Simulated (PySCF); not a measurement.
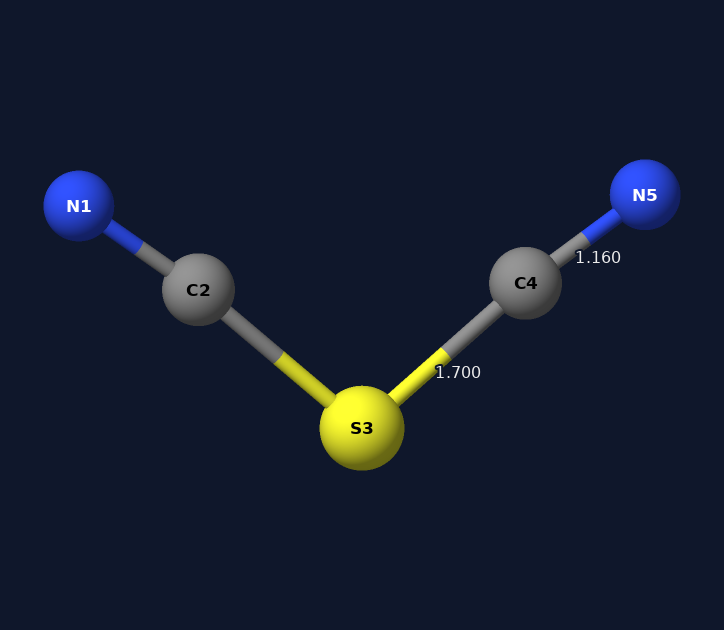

The numbers beside the sticks are distances in Å. Sticks don't show bond order. The geometry was computed by an optimisation with PBE0-D3(BJ)/def2-SVP. No frequency run is at hand to confirm it as a minimum.

Which of the marked bonds are single, double, triple or aromatic?

Answer. S3–C4 single; C4–N5 triple.

Write the SMILES.

Answer. N#CSC#N

Time and hardware: the PBE0-D3(BJ)/def2-SVP geometry optimisation behind this (5 atoms in its input) took 24 s of wall time on one thread (processor not recorded).
